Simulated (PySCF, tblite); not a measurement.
# C₅H₉B: geometry, infrared bands and NMR shifts

Aim: predict the infrared bands and NMR shifts of C₅H₉B (`CCBC1=CC1`).

Computed with tblite 0.8.0 and PySCF 2.14.0, with density-fitted response routines of our own, on a single molecule in the gas phase. Atoms are numbered from 0 throughout.

**1. Starting geometry**

15 atoms, charge 0, multiplicity 1; geometry from: force field or distance geometry start.

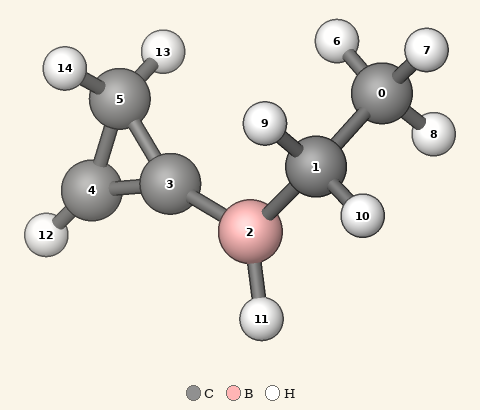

As it starts; carbon grey, boron pink, hydrogen white, atoms numbered; sticks join atoms by distance.

**2. Relaxing the molecule with GFN2-xTB**

The job: settings as JSON, then the geometry in Å.

```
{"job": {"kind": "relax", "xc": "GFN2-xTB", "basis": "xTB"}, "charge": 0, "multiplicity": 1}
C     -1.794000    -0.964500    -0.106300
C     -1.548100     0.534200     0.073800
B     -0.187700     0.980900    -0.636300
C      1.184700     0.452600    -0.162500
C      2.631300     0.401100    -0.247200
C      1.943900    -0.357900     0.698700
H     -0.984300    -1.558500     0.345300
H     -2.750300    -1.231200     0.396600
H     -1.880100    -1.212200    -1.184700
H     -1.472900     0.759300     1.171800
H     -2.394500     1.103700    -0.344900
H     -0.241200     1.772600    -1.514100
H      3.550800     0.724800    -0.713700
H      1.907000    -1.441400     0.464500
H      2.030900     0.044500     1.737100
```

Launch:

```bash
> OMP_NUM_THREADS=1 python probes_run.py task.json out
```

This one command runs all jobs of the session in turn.

Output:

```text
step      E/eV     max force
  0    -445.59629    6.124
  1    -446.38592    2.254
  2    -446.46971    3.186
  3    -446.58501    0.739
  4    -446.62807    0.577
  5    -446.65522    0.430
  6    -446.67308    0.313
  7    -446.68114    0.250
  8    -446.68785    0.292
  9    -446.69407    0.300
 10    -446.69928    0.232
 11    -446.70366    0.162
 12    -446.70717    0.124
 13    -446.70953    0.114
 14    -446.71093    0.085
 15    -446.71178    0.071
 16    -446.71243    0.060
 17    -446.71297    0.066
 18    -446.71335    0.043
 19    -446.71360    0.045
 20    -446.71382    0.044
 21    -446.71407    0.045
 22    -446.71433    0.051
 23    -446.71455    0.037
 24    -446.71471    0.030
 25    -446.71484    0.031
 26    -446.71500    0.031
 27    -446.71522    0.037
 28    -446.71548    0.039
 29    -446.71576    0.041
 30    -446.71602    0.037
 31    -446.71625    0.042
 32    -446.71643    0.035
 33    -446.71656    0.034
 34    -446.71664    0.030
 35    -446.71673    0.029
 36    -446.71687    0.033
 37    -446.71706    0.044
 38    -446.71730    0.047
 39    -446.71754    0.042
 40    -446.71775    0.033
 41    -446.71797    0.034
 42    -446.71821    0.040
 43    -446.71842    0.031
 44    -446.71856    0.029
 45    -446.71868    0.025
 46    -446.71882    0.033
 47    -446.71897    0.034
 48    -446.71909    0.023
 49    -446.71914    0.021
 50    -446.71918    0.022
 51    -446.71923    0.022
 52    -446.71930    0.023
 53    -446.71938    0.025
 54    -446.71946    0.026
 55    -446.71955    0.029
 56    -446.71970    0.039
 57    -446.71995    0.046
 58    -446.72026    0.050
 59    -446.72055    0.051
 60    -446.72078    0.048
 61    -446.72100    0.041
 62    -446.72126    0.049
 63    -446.72154    0.049
 64    -446.72176    0.032
 65    -446.72192    0.030
 66    -446.72205    0.038
 67    -446.72222    0.040
 68    -446.72248    0.045
 69    -446.72281    0.055
 70    -446.72319    0.055
 71    -446.72355    0.068
 72    -446.72411    0.076
 73    -446.72504    0.078
 74    -446.72753    0.144
 75    -446.73011    0.169
 76    -446.73371    0.197
 77    -446.73207    0.400
 78    -446.74076    0.223
 79    -446.74344    0.156
 80    -446.74801    0.163
 81    -446.75152    0.109
 82    -446.75331    0.095
 83    -446.75411    0.111
 84    -446.75510    0.082
 85    -446.75621    0.066
 86    -446.75720    0.090
 87    -446.75804    0.069
 88    -446.75903    0.066
 89    -446.75975    0.082
 90    -446.76033    0.075
 91    -446.76101    0.083
 92    -446.76236    0.083
 93    -446.76359    0.103
 94    -446.76543    0.115
 95    -446.76637    0.138
 96    -446.76888    0.087
 97    -446.77039    0.100
 98    -446.77202    0.115
 99    -446.77311    0.101
100    -446.77439    0.116
101    -446.77681    0.109
102    -446.77806    0.172
103    -446.77849    0.137
104    -446.77984    0.075
105    -446.78032    0.070
106    -446.78091    0.057
107    -446.78146    0.063
108    -446.78183    0.101
109    -446.78236    0.076
110    -446.78320    0.050
111    -446.78363    0.064
112    -446.78403    0.043
113    -446.78436    0.055
114    -446.78459    0.033
115    -446.78478    0.029
116    -446.78497    0.035
117    -446.78519    0.051
118    -446.78541    0.033
119    -446.78555    0.038
120    -446.78562    0.032
121    -446.78568    0.017
122    -446.78573    0.019
123    -446.78580    0.021
124    -446.78588    0.024
125    -446.78599    0.031
126    -446.78612    0.028
127    -446.78624    0.027
128    -446.78635    0.021
129    -446.78643    0.016
130    -446.78648    0.014
131    -446.78652    0.015
132    -446.78654    0.012
133    -446.78656    0.010
```

Step by step: (not every step is listed)

```csv
step,energy from step 0 (eV),largest force (eV/Å)
0,0.0000,6.1237
1,-0.7896,2.2543
2,-0.8734,3.1863
3,-0.9887,0.7388
4,-1.0318,0.5771
5,-1.0589,0.4296
6,-1.0768,0.3135
7,-1.0849,0.2503
8,-1.0916,0.2925
20,-1.1175,0.0436
32,-1.1201,0.0355
44,-1.1223,0.0293
56,-1.1234,0.0389
68,-1.1262,0.0447
80,-1.1517,0.1626
92,-1.1661,0.0833
104,-1.1835,0.0751
116,-1.1887,0.0350
128,-1.1901,0.0214
129,-1.1901,0.0162
130,-1.1902,0.0143
131,-1.1902,0.0146
132,-1.1902,0.0117
133,-1.1903,0.0099
```

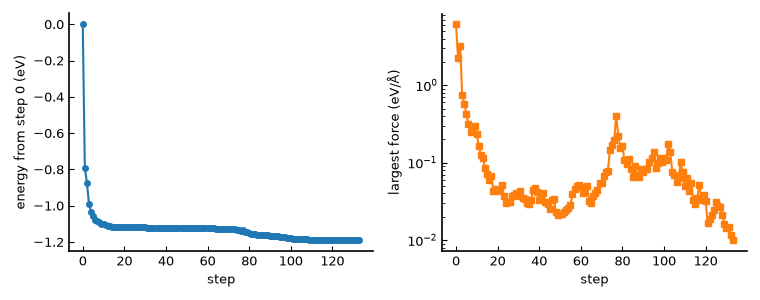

Energy and largest force along the relaxation.

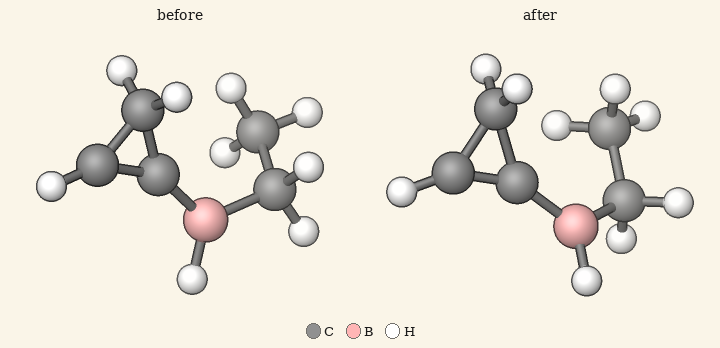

Before and after, at one scale.

Distances of close pairs at the start and the end, largest changes first:

```csv
bond,before (Å),after (Å),change (Å)
C3–C4,1.450,1.314,-0.136
C3–C5,1.405,1.531,+0.126
C4–C5,1.394,1.478,+0.084
B2–C3,1.545,1.507,-0.038
C5–H14,1.117,1.084,-0.033
C1–H9,1.123,1.095,-0.028
C0–H7,1.113,1.089,-0.024
C5–H13,1.109,1.086,-0.023
```

The next job starts from the end point, and lists it.

**3. Harmonic vibrations with GFN2-xTB**

The job: settings as JSON, then the geometry in Å.

```
{"job": {"kind": "ir", "xc": "GFN2-xTB", "basis": "xTB"}, "charge": 0, "multiplicity": 1}
C     -1.541750    -0.945970     0.093772
C     -1.574152     0.559666    -0.167904
B     -0.180831     1.296183    -0.280850
C      1.126014     0.554331    -0.168944
C      2.359005     0.279830    -0.529929
C      1.880311    -0.523783     0.614280
H     -1.039447    -1.157878     1.034772
H     -2.549977    -1.355220     0.145712
H     -1.006732    -1.460761    -0.701339
H     -2.158471     1.043781     0.622099
H     -2.142273     0.745255    -1.085712
H     -0.166568     2.457934    -0.450688
H      3.138193     0.363968    -1.248064
H      1.650350    -1.576844     0.482360
H      2.201915    -0.272504     1.618523
```

Output:

```text
mode    cm-1     km/mol
  1      51.7      1.21
  2      80.6      2.35
  3     126.1      0.33
  4     220.9      0.02
  5     247.5      0.54
  6     284.1      0.44
  7     507.8      1.84
  8     573.8      3.88
  9     673.7     15.44
 10     705.6      1.39
 11     759.1    127.09
 12     842.4      5.06
 13     928.7      3.31
 14     951.9     13.66
 15     965.2     12.07
 16    1000.6     29.45
 17    1013.9      9.29
 18    1034.0     22.20
 19    1044.8      7.33
 20    1105.8      4.68
 21    1179.7    150.31
 22    1189.2     13.29
 23    1231.9      3.65
 24    1308.4      3.08
 25    1416.3      0.09
 26    1458.8     14.64
 27    1483.1      1.92
 28    1511.2      2.28
 29    1513.9      2.80
 30    1796.9     74.56
 31    2602.0    153.96
 32    2925.8     37.98
 33    2952.0     32.64
 34    2996.0     69.65
 35    3011.2     56.49
 36    3021.4     61.16
 37    3031.5     47.90
 38    3038.7     27.24
 39    3221.0     15.36
```

The strongest bands and the atoms that carry them (share of the mass-weighted mode):

```csv
cm⁻¹,km/mol,atoms
759,127.1,"B2 31 %, H11 26 %, C1 11 %"
1180,150.3,"B2 53 %, H11 14 %"
1797,74.6,"C3 57 %, C4 32 %"
2602,154.0,H11 92 %
2996,69.7,"H13 78 %, H14 12 %"
3011,56.5,H7 89 %
3021,61.2,"H14 81 %, H13 14 %"
3032,47.9,"H8 79 %, H6 12 %"
```

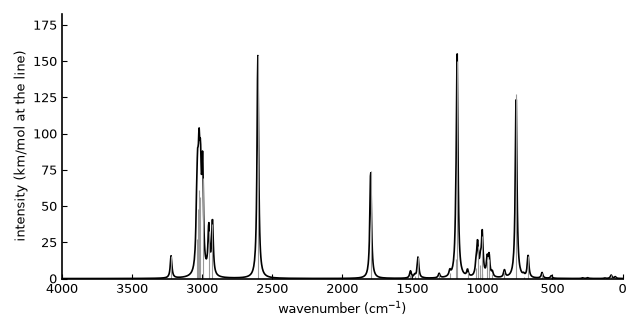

The infrared spectrum from these modes, unscaled. Lines are broadened to a width of 14 cm⁻¹ (Lorentzian).

**4. Nuclear shieldings: PBE0/pcSseg-1**

Same as in step 3 but for these lines:

```diff
@@ -1,2 +1,2 @@
-{"job": {"kind": "ir", "xc": "GFN2-xTB", "basis": "xTB"}, "charge": 0, "multiplicity": 1}
+{"job": {"kind": "nmr", "xc": "PBE0", "basis": "pcSseg-1"}, "charge": 0, "multiplicity": 1}
 C     -1.541750    -0.945970     0.093772
```

Level: GIAO PBE0/pcSseg-1 NMR shielding, non-relativistic, gas phase.

Output:

```text
coarse grid: 12096 points
cycle   1  E = -220.3129903700  dE =  6.631e-01  |g| = 4.021e-01  |ddm| = 3.274e+00
cycle   2  E = -220.2960232672  dE =  1.697e-02  |g| = 4.884e-01  |ddm| = 8.172e-01
cycle   3  E = -220.3569812493  dE = -6.096e-02  |g| = 1.041e-01  |ddm| = 4.912e-01
cycle   4  E = -220.3593048183  dE = -2.324e-03  |g| = 3.880e-02  |ddm| = 1.002e-01
cycle   5  E = -220.3596802513  dE = -3.754e-04  |g| = 6.692e-03  |ddm| = 3.605e-02
cycle   6  E = -220.3596925148  dE = -1.226e-05  |g| = 2.098e-03  |ddm| = 9.571e-03
cycle   7  E = -220.3596936813  dE = -1.167e-06  |g| = 4.506e-04  |ddm| = 2.469e-03
final grid: 115600 points
cycle   8  E = -220.3943961842  dE = -3.578e-05  |g| = 7.462e-03  |ddm| = 2.861e-02
cycle   9  E = -220.3943925298  dE =  3.654e-06  |g| = 8.479e-03  |ddm| = 1.475e-02
cycle  10  E = -220.3944110324  dE = -1.850e-05  |g| = 5.051e-04  |ddm| = 7.572e-03
cycle  11  E = -220.3944110794  dE = -4.706e-08  |g| = 2.738e-04  |ddm| = 6.220e-04
cycle  12  E = -220.3944110956  dE = -1.623e-08  |g| = 9.347e-05  |ddm| = 2.687e-04
cycle  13  E = -220.3944110981  dE = -2.432e-09  |g| = 2.257e-05  |ddm| = 1.042e-04
cycle  14  E = -220.3944110982  dE = -1.265e-10  |g| = 5.463e-06  |ddm| = 2.381e-05
converged SCF energy = -220.3944110982

GIAO shielding tensors (ppm)
atom      isotropic    diamagn.    paramagn.     s11        s22        s33       span
  0 C      173.821     248.202     -74.381    165.573    173.055    182.835     17.262
  1 C      159.427     251.000     -91.574    131.874    167.227    179.179     47.305
  2 B       23.873     191.020    -167.147    -56.417      4.186    123.850    180.267
  3 C       53.274     251.183    -197.908    -89.918     64.081    185.660    275.578
  4 C       42.511     260.606    -218.095   -115.634     59.465    183.702    299.335
  5 C      170.948     247.733     -76.785    126.067    148.279    238.497    112.430
  6 H       30.128      32.064      -1.935     26.004     28.947     35.434      9.430
  7 H       30.531      29.255       1.276     25.456     28.715     37.424     11.968
  8 H       30.763      31.892      -1.129     27.117     29.465     35.707      8.590
  9 H       29.805      29.878      -0.073     25.069     28.945     35.400     10.331
 10 H       30.180      29.714       0.466     25.628     28.876     36.035     10.407
 11 H       23.787      29.157      -5.370     18.159     25.712     27.491      9.332
 12 H       23.021      32.901      -9.880     17.859     24.821     26.383      8.524
 13 H       30.431      30.672      -0.241     25.639     27.548     38.105     12.465
 14 H       29.957      29.934       0.023     25.042     26.624     38.205     13.163
```

Wall time 36 s (1 thread of Arm Neoverse N1, shared host); peak memory 0.7 GiB.

Shifts follow as δ = σ(reference) − σ, with reference shieldings (ppm) from runs at the same level and on the same kind of geometry: ¹H TMS 31.72, ¹³C TMS 186.9, ¹¹B BF3·OEt2 100.1. The references are single molecules in the gas phase. Atoms listed in one row are averaged.

```csv
atoms,environment,σ (ppm),δ (ppm),δ scaled to CDCl3
C4,alkene CH,42.5,144.4,139.0
C3,fully substituted alkene carbon,53.3,133.7,128.5
C1,sp3 CH2 bonded to B,159.4,27.5,24.9
C5,three-membered-ring carbon,170.9,16.0,13.7
C0,methyl carbon,173.8,13.1,10.9
H12,hydrogen on an alkene CH,23.02,8.70,8.30
H11,hydrogen on a boron bonded to 2 C,23.79,7.93,–
"H9, H10",hydrogen on an sp3 CH2 bonded to B,29.99,1.72,1.73
"H13, H14",hydrogen on a three-membered-ring carbon,30.19,1.52,1.54
"H6, H7, H8",hydrogen on a methyl carbon,30.47,1.24,1.28
B2,"boron bonded to 2 C, H",23.9,76.2,–
```

The scaled column applies a straight-line fit of computed shieldings to shifts measured in CDCl3 (root-mean-square error 0.16 ppm for H, 1.9 ppm for C).

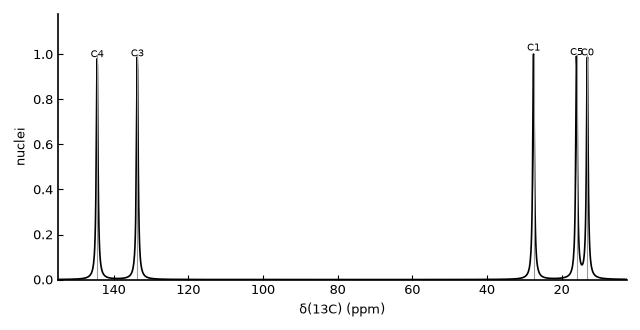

¹³C lines at the computed shifts, without couplings. Lines are broadened to a width of 0.53 ppm (Lorentzian).

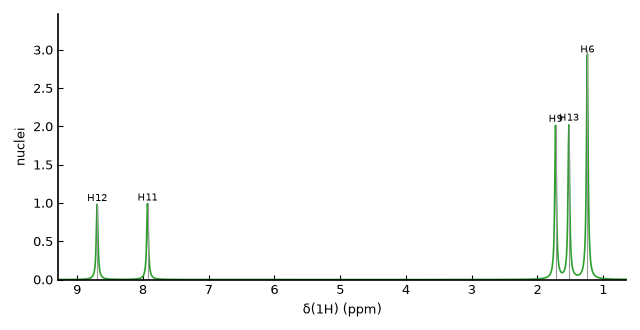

¹H lines at the computed shifts, without couplings. Lines are broadened to a width of 0.03 ppm (Lorentzian).

The run also stored atomic charges by several schemes (e):

```csv
atoms,Mulliken,IAO,Hirshfeld,ESP fit
C0,-0.27,-0.41,-0.12,-0.16
C1,-0.50,-0.40,-0.14,0.08
B2,0.38,0.15,0.17,0.18
C3,-0.24,-0.11,-0.07,-0.02
C4,-0.12,-0.12,-0.03,-0.26
C5,-0.17,-0.27,-0.09,-0.09
```

Hirshfeld charges:

C0 -0.12; C1 -0.14; B2 0.17; C3 -0.07; C4 -0.03; C5 -0.09; H6 0.04; H7 0.04; H8 0.04; H9 0.04; H10 0.05; H11 -0.06; H12 0.08; H13 0.03; H14 0.03

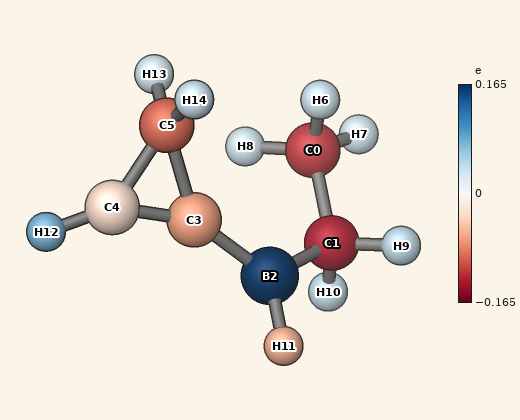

Hirshfeld charges, as colours on the atoms.

Mayer bond orders: C0–C1 1.07, C1–B2 0.98, B2–C3 1.04, C3–C4 1.66, C4–C5 0.98, C5–C3 0.88.

Ring of atoms C3, C4, C5: NICS(0) -27.3, NICS(1) -7.3, NICS(1)zz -15.9 ppm (means of both faces).

In rings of three or four atoms NICS is ruled by the nearby σ bonds, so it says little on aromaticity.

Orbitals, density, ELF and potential are computed afterwards from the orbital file.

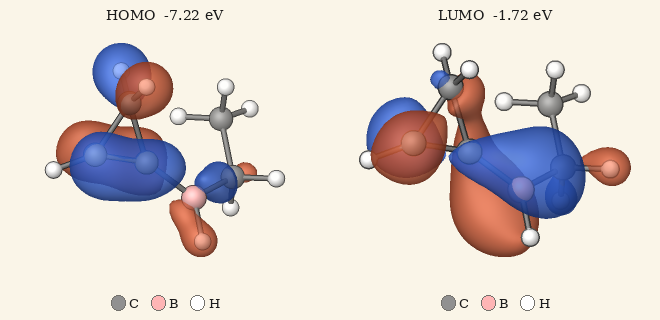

Frontier orbitals at PBE0/pcSseg-1; each surface holds 70 % of the orbital's density, blue and red mark the sign.

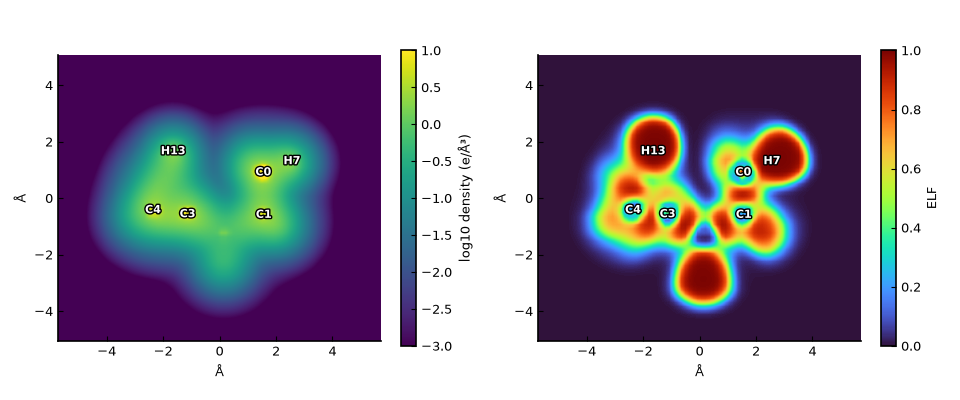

Density (left) and ELF (right) in a plane through or near 6 of the atoms.

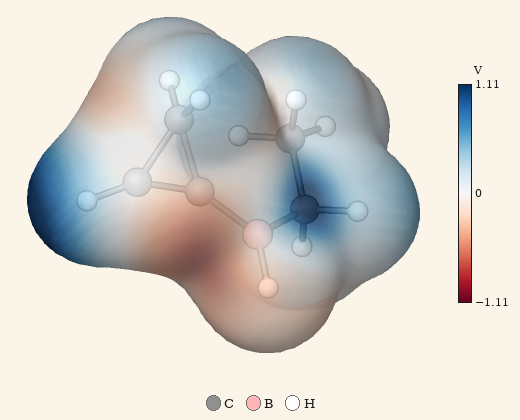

Electrostatic potential on the surface of density 0.002 e/bohr³; red is low, blue high. It runs from -0.54 V near C3 to 1.11 V near H12.

**5. Results**

```
                                                              quantity                               value
                             strongest single infrared mode (GFN2-xTB)               2602 cm⁻¹, 154 km/mol
                                          zero-point energy (GFN2-xTB)                       77.2 kcal/mol
                                ¹³C shifts against TMS (PBE0/pcSseg-1)  144.4, 133.7, 27.5, 16.0, 13.1 ppm
¹H shifts against TMS (PBE0/pcSseg-1, means over atoms taken as alike)    8.70, 7.93, 1.72, 1.52, 1.24 ppm
                           ¹¹B shifts against BF3·OEt2 (PBE0/pcSseg-1)                            76.2 ppm
                                 surface potential, least and greatest                  -0.54 V and 1.11 V
```

In words: Over 133 steps the energy fell by 1.190 eV; of the close pairs, C3–C4 changed most, 1.450 to 1.314 Å. No mode is imaginary among the 39: a minimum at this level. The strongest single mode, at 2602 cm⁻¹, moves mainly H11. GFN2-xTB is a fitted tight-binding method: band positions and strengths are rough. Its intensities can rank the bands wrongly. At PBE0/pcSseg-1: Shielding is most anisotropic at C4 (span 299 ppm, paramagnetic term -218 ppm). By nearest atom (PBE0/pcSseg-1), the HOMO sits on C3, C4 about 29 % each; H13, H14 about 10 % each and the LUMO on B2 38 %; C4 21 %.
